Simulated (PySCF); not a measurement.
**Single-point calculation of CHNO**

- system: CHNO, SMILES N#CO
- method: CCSDT(Q)/STO-6G, RHF (PySCF 2.14.0)

A bond length was changed on purpose from its optimised value.

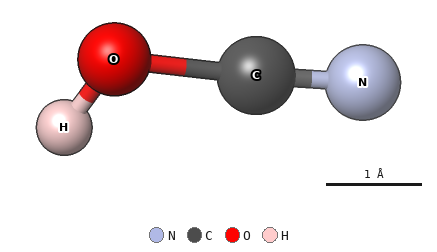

Fig. 1: The structure (ball-and-stick view, seen at a tilt). Bond lengths as drawn: C–N 1.15 Å, C–O 1.55 Å and H–O 0.97 Å.

**Summary**

- outcome: converged
- total energy: −167.307221 hartree
- SCF energy: −167.084519 hartree
- correlation energy: −0.222702 hartree
- basis functions: 16
- T1 diagnostic: 0.012
- HOMO of the SCF reference: −11.12 eV
- LUMO of the SCF reference: 8.64 eV
- hardware: 1 thread of Arm Neoverse V2, 24 GiB of memory available, shared host
- wall time: 1.9 s
- peak memory: 0.11 GiB

**Input (run.py)**
```python
from pyscf import gto, scf, cc

mol = gto.M(
    atom='''
N     -2.912193    -0.431840     1.958588
C     -1.190425     0.013814     0.700862
O      1.054977     0.753717    -1.022587
H      2.299116    -0.582338    -1.062347
''',
    basis='sto-6g',
    verbose=3,
    max_memory=1860,
    unit='bohr',
)

mf = scf.RHF(mol)
mf.conv_tol = 1e-10
mf.kernel()
if not mf.converged:
    mf = mf.newton().run(mf.mo_coeff, mf.mo_occ)

mycc = cc.CCSDT(mf, frozen=3)
mycc.kernel()
e_bracket, e_q = mycc.ccsdt_q()
etot = mycc.e_tot + e_q
print('Final energy', etot)
```

Command:
```bash
OMP_NUM_THREADS=1 python run.py
```

**Output**
```
converged SCF energy = -167.084518551574
_make_eris_incore_RCCSDT

WARN: A large `blksize` is being used, which may cause large memory consumption
      for storing contraction intermediates. If memory is sufficient, consider using
      `pyscf.cc.rccsdt_highm.RCCSDT` instead.

RCCSDT converged
E(RCCSDT) = -167.305258739915   E_corr = -0.220740188341033
E_corr(same-spin) = -0.0302301312447074
E_corr(oppo-spin) = -0.190510057096326
_make_eris_incore_RCCSDT
Final energy -167.30722082926042
```

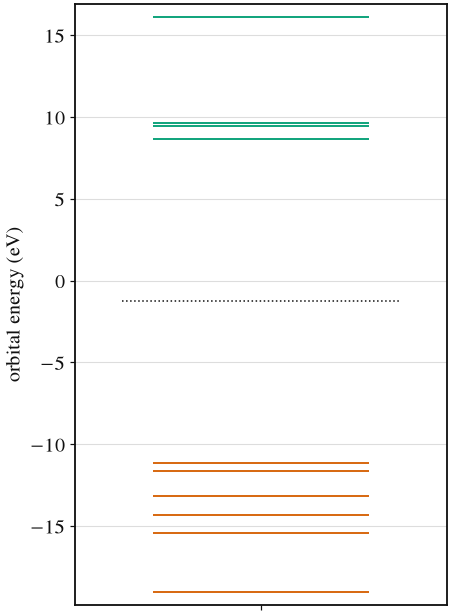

Fig. 2: Orbital energies near the frontier (SCF reference); the dotted line parts filled from empty levels, and levels within 0.02 eV of each other stand side by side. Highest filled −11.12 eV, lowest empty 8.64 eV, 19.76 eV apart.
